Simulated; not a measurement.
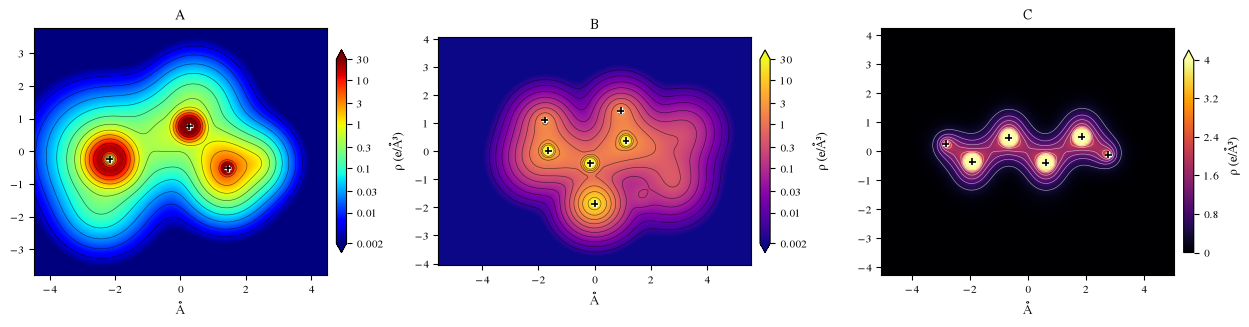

The electron density of 3 systems, each on a plane through atoms (crosses mark nuclei in the plane).

All numbers below come from an electronic-structure code, isolated molecule in a Gaussian basis; Kohn-Sham density functional theory, functional PBE0.

System 1: C$_{4}$H$_{9}$LiO, the plane of atoms C3, C4 and H14. Geometry: PBE0-D3(BJ)/def2-SVP.

```xyz
15

C     0.7221    0.3373    1.2607
C     0.7735   -0.8170    2.2617
C     1.8399    0.1922    0.2175
C     1.8027    1.2709   -0.8495
Li    0.8621    2.8971    2.7032
O     0.7794    1.5430    1.8959
H    -0.2407    0.2339    0.6983
H    -0.0425   -0.7151    2.9939
H     1.7284   -0.7901    2.8134
H     0.6815   -1.8010    1.7734
H     2.8057    0.2292    0.7548
H     1.7767   -0.8059   -0.2512
H     1.8516    2.2671   -0.3844
H     2.6395    1.1814   -1.5599
H     0.8655    1.2243   -1.4289
```

System 2: H$_{5}$InNSi (SMILES N[SiH2][InH]) (doublet), the plane of atoms In1, Si3 and N2. Geometry: PBE0-D3(BJ)/def2-SVP; core potentials replace the inner electrons of In.

```xyz
8

In   -0.4171    1.6807    2.4265
N    -1.7770    3.1525   -0.5826
Si   -1.8483    1.6066    0.2118
H    -2.5006    3.4155   -1.2440
H    -0.8800    3.5374   -0.8560
H    -3.2906    1.3766    0.5387
H    -1.4165    0.4098   -0.6018
H     1.0644    2.6600    2.4836
```

System 3: C$_{2}$H$_{6}$B$_{2}$FLi, the plane of atoms B4, C2 and H10. Geometry: B3LYP-D3(BJ)/def2-SVP.

```xyz
12

C     1.0981    0.0538    0.2914
C     2.5728    2.3288    0.9665
B     0.9504   -1.3022   -0.3020
B     2.3017    0.7946    0.8079
F     3.3934   -0.0169    1.2780
Li    2.2268   -1.3639    1.3994
H     0.2488    0.7231    0.0992
H     1.8031   -2.1915   -0.1078
H     0.0155   -1.6783   -0.9659
H     1.7142    2.9463    0.6661
H     2.8396    2.5783    2.0091
H     3.4410    2.6226    0.3496
```

Q: Match each panel to its system.

A: Panel A is system 2, H$_{5}$InNSi: the plane holds In, N and Si. Si–N (1.74 Å): the density is about 1.1 e/Å³ at the midpoint. Panel B is system 3, C$_{2}$H$_{6}$B$_{2}$FLi: the plane holds C, B, F and H. B–F (1.44 Å): ρ at the midpoint is about 1.6 e/Å³. Panel C is system 1, C$_{4}$H$_{9}$LiO: the plane holds C and H. C–C (1.52 Å): ρ is about 1.7 e/Å³ halfway.

Cost: 3 timed runs behind this (inputs of 8 to 15 atoms) took 6.3 to 9.9 s of wall time each, on 2 threads of Intel Xeon at 2.7 GHz. Launch command: `dft run input.yaml --threads 2 --pin off --max-ram 4350MiB --events-out events.jsonl --progress --plain --runs-dir runs`. The hosts were shared, and the program was a development build.
